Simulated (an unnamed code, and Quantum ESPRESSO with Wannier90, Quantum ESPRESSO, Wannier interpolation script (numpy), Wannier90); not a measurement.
## Do two codes agree on the Hall response of free-standing triangular Pd monolayer, spacing 3.069 A?

Aim: run one cell of free-standing triangular Pd monolayer, spacing 3.069 A through two programs and see how far the Hall conductivities agree.

Main program and level: unnamed code, and Quantum ESPRESSO with Wannier90; PBEsol, plane waves, spinors with spin–orbit coupling; Wannier interpolation.

In doubt: a PseudoDojo file used here is known to give poor structures and forces (steps 5, 6, 9), which bears on pressures, cells, forces and phonons.

## (1) The structure

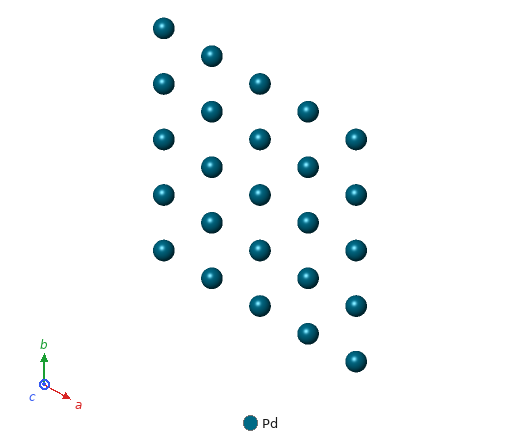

The cell as given, from above (palladium blue). 4×4×1 cells are drawn. Some periodic images of atoms are drawn too.

The cell holds 1 atom: 1 Pd. Its edges and angles: a = 3.069 Å, b = 3.069 Å, c = 14.000 Å, α = 90.0°, β = 90.0°, γ = 120.0°. model lattice. Vacuum lies along c.

 

## (2) Self-consistent run, the unnamed code

Anomalous and spin Hall currents need spin–orbit coupling here, so the states are spinors from the start. The run fixes the density and the energy scale for the windows of the Wannier step. With the coupling on, the direction of the moments lowers the symmetry and decides which components may be finite. A path through the zone is solved too, as a test for the model.

Starting order: parallel moments, majority spin along (0.00, 0.00, 1.00).

input.yaml

```yaml
crystal:
  lattice:
    - [3.069, 0.0, 0.0]
    - [-1.5345, 2.657832, 0.0]
    - [0.0, 0.0, 14.0]
  atoms:
    - { symbol: Pd, position: [0.0, 0.0, 0.5], spin: 0.6, spin_axis: [0.0, 0.0, 1.0] }
kpoints:
  mp_grid: { grid: [8, 8, 1] }
  band_path:
    path:
      - [0.0, 0.0, 0.0]
      - [0.4999999975, 3.4e-09, 0.0]
      - [0.3333333317, 0.3333333384, 0.0]
      - [0.0, 0.0, 0.0]
    npoints: 15
scf:
  occupations: { method: fermi_dirac, width: 0.05 }
  n_extra_bands: 10
  max_iter: 120
hamiltonian:
  xc: pbesol
  pseudopotentials: { kind: nc_fr }
magnetization:
  noncollinear: true
  spin_orbit: true
basis:
  ecutwfc: 890.0
output:
  write_bands: true
  eigenvalues: true
checkpoint:
  write: ck
```

The run is started by

```console
dft run input.yaml --threads 2 --pin off --max-ram 6144MiB --backend cpu --events-out ev --progress --plain --runs-dir out
```

Numbers of over 12 decimals in the logs are rounded to 6 here.

Output:

```text
Warning: basis.ecutwfc = 890 eV is below the records' recommended 1115.666836 eV, and the density's cutoff is lower with it unless basis.ecutrho_ratio is high enough to keep the records' density cutoff: compare with a run at a higher cutoff
scf.n_extra_bands = 10 over 18 filled bands (N_el = 18.0): the run solves 28 bands
Engine: dft, aarch64-unknown-linux-gnu
Pseudopotentials: kind: nc_fr
[...]
k-point 0: bands = [... 14 lower, -3.4461, -3.3205, -2.8825, -2.7613, -2.6448, -2.4707, 0.1519, 0.1916, ... 6 higher]
  k-point 1: bands = [... 14 lower, -3.3580, -3.3323, -3.0083, -2.8647, -2.8365, -2.5712, 0.6938, 0.7470, ... 6 higher]
  k-point 2: bands = [... 14 lower, -3.2984, -3.1378, -2.9265, -2.8723, -2.6601, -2.6363, 1.9956, 2.0556, ... 6 higher]
  k-point 9: bands = [... 14 lower, -3.3406, -3.2974, -2.9746, -2.7926, 2.8326, 2.9050, 3.3224, 3.4369, ... 6 higher]
[key lines of the parts left out:]
SCF converged after 18 iterations
Magnetization: |M| = 0.3702 μB,  M = (+0.0000, +0.0000, +0.3702) μB
Free energy (F): -3667.219060 eV
Fermi energy:    -2.637456 eV
```

Run time: 46 s. Hardware: 2 threads of Arm Neoverse V2, shared host; peak memory 0.75 GiB; 91 s of CPU time.

Read from the output:

```yaml
fermi_energy: -2.637 eV
magnetization: 0.3702 μB
```

The run ends ferromagnetic, in the typed pattern.

The cutoff lies under the one recommended for these potentials, to save time; total energies need not be converged at it.

## (3) Wannier functions

The dense sums are done on a tight-binding model made from this coarse mesh. The frozen window covers the Fermi energy, where the model has to be best; the outer window reaches high to give the trial orbitals states to project on.

Trial orbitals: Pd 5s, Pd 5p and Pd 4d (18 spinor functions). The windows are counted from the Fermi energy of the run before: outer to 38.0 eV above it, frozen to 3.0 eV.

input.yaml, the sections that differ from step 2:

```yaml
kpoints:
  mp_grid: { grid: [8, 8, 1] }
checkpoint:
  read: ck
  post_process_only: true
output:
  wannier:
    kmesh: [5, 5, 1]
    projections:
      - { species: Pd, l: s, shell: 5 }
      - { species: Pd, l: p, shell: 5 }
      - { species: Pd, l: d, shell: 4 }
    seedname: w
    disentanglement: { window: [-5.85, 35.36], frozen_window: [-5.85, 0.36] }
# crystal, scf, hamiltonian, magnetization, basis: as in step 2
```

Output:

```text
[...]
Pd: the file doesn't list 5s, so it is added from the neutral free atom
Pd: the file doesn't list 5p, so it is added from the neutral free atom
[...]
Crystal: 1 atoms, lattice volume = 114.196 Å³
Basis set: ecut = 890 eV, 6939 PW (Γ)
Bands: 28, of which v1, the nominal top of the filled ones, is band 18 counted from 1 (17 counted from 0)
Symmetry: 12 space group operations + 12 with time reversal
[...]
--- Band table (eV; the first three rows and the last of 10) ---
  k-point 0: bands = [... 14 lower, -3.4461, -3.3205, -2.8825, -2.7613, -2.6448, -2.4707, 0.1519, 0.1916, ... 6 higher]
  k-point 1: bands = [... 14 lower, -3.3580, -3.3323, -3.0083, -2.8647, -2.8365, -2.5712, 0.6938, 0.7470, ... 6 higher]
  k-point 2: bands = [... 14 lower, -3.2984, -3.1378, -2.9265, -2.8723, -2.6601, -2.6363, 1.9956, 2.0556, ... 6 higher]
  k-point 9: bands = [... 14 lower, -3.3406, -3.2974, -2.9746, -2.7926, 2.8326, 2.9050, 3.3224, 3.4369, ... 6 higher]
[key lines of the parts left out:]
Magnetization: |M| = 0.3702 μB,  M = (+0.0000, +0.0000, +0.3702) μB
Free energy (F): -3667.219060 eV
Fermi energy:    -2.637456 eV
```

The job ended after 4.2 min (2 threads; peak memory 1.7 GiB).

The run wrote the overlaps, projections and energies for the next step.

## (4) Interpolation on dense meshes

Now the model is summed over the zone. Several meshes show the convergence; the finer ones use the symmetry of the state to skip equivalent points.

A script picks the subspace from the projections, lowers the spread by a short descent, and takes spin and orbital operators from the orthonormalised projections. Pairs of states closer than 0.02 eV are damped in the spin and orbital sums (the key broadening serves the optics alone). Meshes are rounded to multiples of the Wannier mesh, and the results are averaged over the point group, which imposes its zeros and equalities. The tops of the windows are set anew from the energies on the Wannier mesh. The cell holds 14.0 Å along the normal, vacuum included. Logs give S/cm of that cell; tables and results give the sheet's conductance, and components with a current or field along the normal have no meaning. The axis is that of the majority spin, which the programs print as a positive magnetization.

berry.in

```
seed = w
model = projections
fermi_energy = -2.63746
temperature = 100
threads = 2
electrons = 10
moments = 0.000 0.000 0.318
meshes = 60 60 1  130 130 1  195 195 1
reduce_mesh = true
outer_window = -5.85 35.35
frozen_window = -5.85 0.36
subspace_iterations = 15
spread_steps = 150
start = atomic
broadening = 0.1
plane = -0.5 -0.5 -0.0  1 0 0  0 1 0
plane_points = 61
node_window = 0.2
node_mesh = 14
tight_binding_limit = true
bands_file = bands.tsv
path = 0 0 0  0.5 3.4e-09 0  0.33333333 0.33333334 0  0 0 0
check_window = 1.5
```

The run is started by

```console
python berry.py berry.in
```

Output:

```text
Wannier interpolation of Berry-phase quantities

 bands 147, functions 18, k-points 25 (5 5 1), neighbours 8
 states in the outer window: 106 to 138; frozen: 10 to 14
 subspace: Omega_I = 14.3562 A^2 after 15 iterations; least singular value of the projections 7.18e-02; spread descent 150 steps; share on the trial orbitals 0.9195
 total spread 19.2086 A^2
   n      centre (A)                     spread (A^2)
   1   -0.1560   -0.1821    6.1415     1.2622
   2   -0.1662   -0.1637    7.8624     1.2646
   3   -0.1560   -0.1816    7.8588     1.2623
   4   -0.1657   -0.1631    6.1370     1.2648
   5    0.7105   -0.0594    6.9996     1.2786
   6    0.7101   -0.0896    7.0013     1.2699
[...]
sums are averaged over 24 operations of the point group (12 with time reversal)
 Fermi level of the model for 10 electrons at 100 K: -2.6336 eV (+4 meV from the typed one)

 bands on the path within 1.5 eV of the Fermi level: miss against the run's own, r.m.s. 9.2 meV, largest 69 meV (772 levels)
 model ready after 4 s

 anomalous Hall conductivity at the Fermi level (S/cm)
   mesh            T = 0: yz          zx          xy    |  T: yz          zx          xy       seconds   points summed
   60   60    1          0.0         0.0       500.4  |         0.0         0.0       510.2       1.0      3600
  130  130    1          0.0         0.0       505.2  |         0.0         0.0       510.3       0.5      1750
  195  195    1          0.0         0.0       506.2  |         0.0         0.0       510.3       1.0      3675
 mesh 60 60 1: spin Hall z:xy x:yz y:zx      35.5      -0.9      -3.8; orbital    -488.1    -223.9    -792.0; Nernst   0.000   0.000   1.158
 mesh 130 130 1: spin Hall z:xy x:yz y:zx      34.5      -0.9      -3.1; orbital    -483.4    -223.7    -789.9; Nernst   0.000   0.000   1.140
 mesh 195 195 1: spin Hall z:xy x:yz y:zx      34.1      -0.8      -3.1; orbital    -482.8    -223.6    -789.3; Nernst   0.000   0.000   1.120
 without the off-diagonal position elements, mesh 130 130 1, at T:         0.0         0.0       531.5
 largest part removed by the averaging on the shifted mesh 60 60 1 (noise of model and mesh): ahc 0, shc 9, ohc 11

 at the Fermi level, T = 100 K: states below 10.001, density of states 4.986 /eV a cell
 anomalous Nernst conductivity yz zx xy (A/(m K)):     0.000     0.000     1.120
 plasma energies xx yy zz (eV):    2.193    2.193    0.000
 spin moment of the model (muB):    0.000    0.000    0.321
 orbital moment about the atoms (muB):   0.0000   0.0000   0.1278
 spin Hall conductivity ((hbar/e) S/cm); rows current, columns field
   x         0.0        0.0        0.0
             0.0        0.0       -0.8
             0.0        3.1        0.0
   y         0.0        0.0        0.8
             0.0        0.0        0.0
            -3.1        0.0        0.0
   z         0.0       34.1        0.0
           -34.1        0.0        0.0
             0.0        0.0        0.0
 orbital (atom-centred) Hall conductivity ((hbar/e) S/cm); rows current, columns field
   x         0.0        0.0        0.0
             0.0        0.0     -223.6
             0.0      789.3        0.0
   y         0.0        0.0      223.6
             0.0        0.0        0.0
          -789.3        0.0        0.0
   z         0.0     -482.8        0.0
           482.8        0.0        0.0
             0.0        0.0        0.0
[...]
curvature map on 61 x 61 points: largest |Omega| x y z (A^2)        0.0        0.0       57.3

 touching points of neighbouring bands within 0.2 eV: 29 found (1 s; the search isn't exhaustive)
    k (fractional)              lower band  E-EF (eV)  Chern number
   0.2904  -0.3525   0.0000        9      -0.109 line or unresolved
  -0.3489   0.2913   0.0000        9      -0.103 line or unresolved
  -0.2624   0.3659   0.0000        9      -0.156 line or unresolved
   0.4309   0.4432   0.0000        8      -0.162 line or unresolved
  -0.4097  -0.1341   0.0000        8      -0.189 line or unresolved
  -0.1133   0.3623   0.0000        9      -0.166 line or unresolved
   0.3619  -0.1278   0.0000        9      -0.180 line or unresolved
   0.3637  -0.2578   0.0000        9      -0.157 line or unresolved
   0.0487  -0.2713   0.0000       11      -0.005 line or unresolved
  -0.2715   0.1114   0.0000       11      -0.014 line or unresolved
   0.2465  -0.2669   0.0000       11      -0.002 line or unresolved
  -0.2706   0.2265   0.0000       11      -0.004 line or unresolved
  -0.3560   0.0803   0.0000        9      -0.129 line or unresolved
   0.0677  -0.3521   0.0000        9      -0.115 line or unresolved
  -0.2240  -0.0470   0.0000       11      -0.005 line or unresolved
  -0.0373  -0.2327   0.0000       11      -0.004 line or unresolved
  -0.1934  -0.0787   0.0000       11      -0.009 line or unresolved
  -0.3018  -0.0238   0.0000        9      -0.080 line or unresolved
  -0.0498  -0.2938   0.0000        9      -0.097 line or unresolved
   0.1258   0.2369   0.0000        9      -0.179 line or unresolved
   0.0847   0.0267   0.0000       10      -0.195 line or unresolved
   0.2368   0.1254   0.0000        9      -0.178 line or unresolved
   0.0487   0.0677   0.0000       10      -0.196 line or unresolved
   0.4126  -0.4208   0.0000        7      -0.198 line or unresolved
   0.2681  -0.0256   0.0000       11      -0.003 line or unresolved
  -0.0507   0.2709   0.0000       11      -0.006 line or unresolved
  -0.2200   0.2714   0.0000       11      -0.005 line or unresolved
   0.1744   0.0979   0.0000       11      -0.011 line or unresolved
   0.2347  -0.3639   0.0000        9      -0.182 line or unresolved

 done after 9 s
```

Wall time 9.3 s (2 threads); peak memory 0.37 GiB; 12 s of CPU time.

The model follows the run's bands within 1.5 eV of the Fermi energy to 9.2 meV r.m.s. and 69 meV at worst, inside the 50 and 400 meV that were set as limits.

On the meshes from coarse to fine the Hall conductance at 100 K reads 1.844, 1.844 and 1.844 e²/h. The last step changes it by under 1 %, so at the Fermi energy the sum has settled for this model.

On the meshes from coarse to fine the spin Hall component z:xy at 100 K reads 0.128, 0.125 and 0.123 (hbar/e) e²/h. The last step changes it by about 1 %, so at the Fermi energy the sum has settled for this model.

T = 100 K, mesh [195, 195, 1]. Anomalous Hall conductivity, xy against shift of the Fermi energy, zero at the neutral filling:

```
shift of the Fermi energy (eV)  anomalous Hall conductivity, xy (e²/h)
                          -1.4                                  -0.151
                          -1.2                                   0.562
                          -1.0                                   -1.12
                          -0.8                                   0.497
                          -0.6                                  -0.161
                          -0.4                                  -0.107
                          -0.2                                   0.914
                           0.0                                    1.84
                           0.2                                   0.112
                           0.4                                    0.07
                           0.6                                  0.0540
                           0.8                                   0.042
                           1.0                                   0.033
                           1.2                                  0.0250
                           1.4                                  0.0190
```

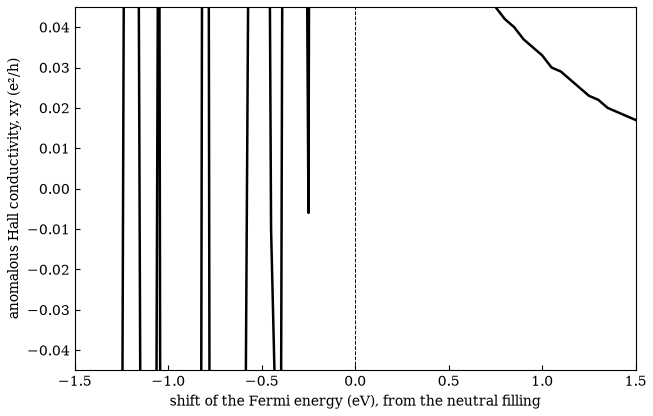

Anomalous Hall conductivity, xy, plotted against shift of the Fermi energy. Below 1 eV the curve runs off the scale.

T = 100 K, mesh [195, 195, 1]. Spin Hall conductivity, z:xy against shift of the Fermi energy, zero at the neutral filling:

```
shift of the Fermi energy (eV)  spin Hall conductivity, z:xy ((hbar/e) e²/h)
                         -1.50                                         -1.05
                         -1.25                                        -0.515
                         -1.00                                        -0.765
                         -0.75                                        -0.052
                         -0.50                                        -0.497
                         -0.25                                          1.43
                          0.00                                         0.123
                          0.25                                         0.075
                          0.50                                         0.121
                          0.75                                         0.114
                          1.00                                           0.1
                          1.25                                         0.086
                          1.50                                         0.074
```

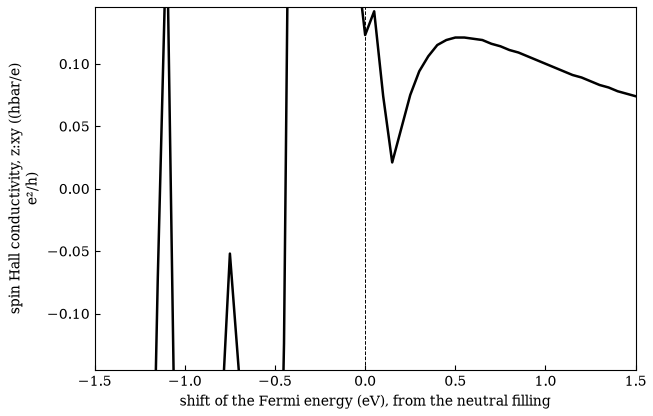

Spin Hall conductivity, z:xy against shift of the Fermi energy. Below 1 eV the curve runs off the scale.

## (5) The state with spin–orbit coupling, Quantum ESPRESSO

The second program starts from the same cell and the same pattern of moments (typed as fractions of the valence charge, somewhat larger).

Starting order: parallel moments, majority spin along (0.00, 0.00, 1.00).

scf.in

```
&control
  calculation = 'scf', prefix = 'w', outdir = './tmp', pseudo_dir = './pseudo'
/
&system
  ibrav = 0, nat = 1, ntyp = 1
  ecutwfc = 70
  occupations = 'smearing', smearing = 'fd', degauss = 0.003675
  nbnd = 29
  noncolin = .true., lspinorb = .true.
  starting_magnetization(1) = 0.050, angle1(1) = 0.0000, angle2(1) = 0.0000
/
&electrons
  conv_thr = 1e-09, mixing_beta = 0.4, mixing_mode = 'plain', electron_maxstep = 100
/
CELL_PARAMETERS angstrom
 3.06900000 0.00000000 0.00000000
 -1.53450000 2.65783200 0.00000000
 0.00000000 0.00000000 14.00000000
ATOMIC_SPECIES
 Pd 1.0 Pd.upf
ATOMIC_POSITIONS crystal
 Pd 0.00000000 0.00000000 0.50000000
K_POINTS automatic
 8 8 1 0 0 0
```

The run is started by

```console
OMP_NUM_THREADS=1 mpirun -n 2 pw.x -nk 2 -in scf.in > scf.out
```

Output:

```text
[excerpt: banner, timings and solver notes left out]
Program PWSCF v.7.5 starts
     bravais-lattice index     =            0
     lattice parameter (alat)  =       5.7996  a.u.
     unit-cell volume          =     770.6356 (a.u.)^3
     number of atoms/cell      =            1
     number of atomic types    =            1
     number of electrons       =        18.00
     number of Kohn-Sham states=           29
[...]
Called by *egterg:
     Called by h_psi:
     General routines
     Parallel routines
=------------------------------------------------------------------------------=
   JOB DONE.
=------------------------------------------------------------------------------=
=------------------------------------------------------------------------------=
   JOB DONE.
=------------------------------------------------------------------------------=
[key lines of the parts left out:]
total magnetization       =    -0.00     0.00     0.37 Bohr mag/cell
!    total energy              =    -269.53927461 Ry
the Fermi energy is    -2.6360 ev
convergence has been achieved in  14 iterations
```

Numbers from this step:

```yaml
fermi_energy: -2.636 eV
magnetization: 0, 0, 0.37 μB
absolute_magnetization: 0.38 μB
```

The run ends ferromagnetic, in the typed pattern.

## (6) Non-self-consistent run

This interface needs every point of a uniform mesh, without symmetry, and many empty states for the outer window.

nscf.in

```
&control
  calculation = 'nscf', prefix = 'w', outdir = './tmp', pseudo_dir = './pseudo', verbosity = 'low'
/
&system
  ibrav = 0, nat = 1, ntyp = 1
  ecutwfc = 70
  occupations = 'smearing', smearing = 'fd', degauss = 0.003675
  nbnd = 89
  noncolin = .true., lspinorb = .true.
  starting_magnetization(1) = 0.050, angle1(1) = 0.0000, angle2(1) = 0.0000
  nosym = .true., noinv = .true.
/
&electrons
  conv_thr = 1e-09, mixing_beta = 0.4, mixing_mode = 'plain', electron_maxstep = 100, diago_full_acc = .true.
/
CELL_PARAMETERS angstrom
 3.06900000 0.00000000 0.00000000
 -1.53450000 2.65783200 0.00000000
 0.00000000 0.00000000 14.00000000
ATOMIC_SPECIES
 Pd 1.0 Pd.upf
ATOMIC_POSITIONS crystal
 Pd 0.00000000 0.00000000 0.50000000
K_POINTS crystal
25
 0.0000000000 0.0000000000 0.0000000000 0.04000000
 0.0000000000 0.2000000000 0.0000000000 0.04000000
 0.0000000000 0.4000000000 0.0000000000 0.04000000
 ... (the rest of the uniform mesh)
```

The run is started by

```console
OMP_NUM_THREADS=1 mpirun -n 2 pw.x -nk 2 -in nscf.in > nscf.out
```

Output:

```text
[excerpt: banner, timings and solver notes left out]
[banner, memory and clock lines left out]
     bravais-lattice index     =            0
     lattice parameter (alat)  =       5.7996  a.u.
     unit-cell volume          =     770.6356 (a.u.)^3
     number of atoms/cell      =            1
     number of atomic types    =            1
     number of electrons       =        18.00
     number of Kohn-Sham states=           89
     kinetic-energy cutoff     =      70.0000  Ry
     charge density cutoff     =     280.0000  Ry
[...]
18.7916  18.7986  18.8292  18.8371  19.0102  19.0288  19.1767  19.1972
    20.3566  20.4223  21.8924  21.9172  22.3538  22.3905  22.5902  22.6216
    23.4551  23.4747  23.7226  23.7626  23.8818  23.8894  24.6035  24.6247
    24.8282  24.8559  25.3106  25.3464  26.6033  26.6105  26.8699  26.8764
    27.7372
     the Fermi energy is    -2.6082 ev
     (compare with:    -2.6360 eV, computed in scf)
     XML data file, pseudopotentials, collected wavefunctions
```

[end of part 1 of 2]

[Logs and program files are shortened in this print: banners, set-up blocks, solver, clock and traceback lines can be left out without a mark of their own.]

[Logs are printed without paths, hosts, clocks, repeated set-up lines and the standing remarks that a program may print on its own settings, such as how far it seeks lower states.]

[Hosts, paths, dates, database ids (printed as entryN), source tags and the programs' standing remarks are cut or masked in the printed files.]

[Where a cell is said to come from a database of computed structures, the database is the Materials Project.]

[Lattice constants of own cells that a recipe calls measured were typed without a cited source.]
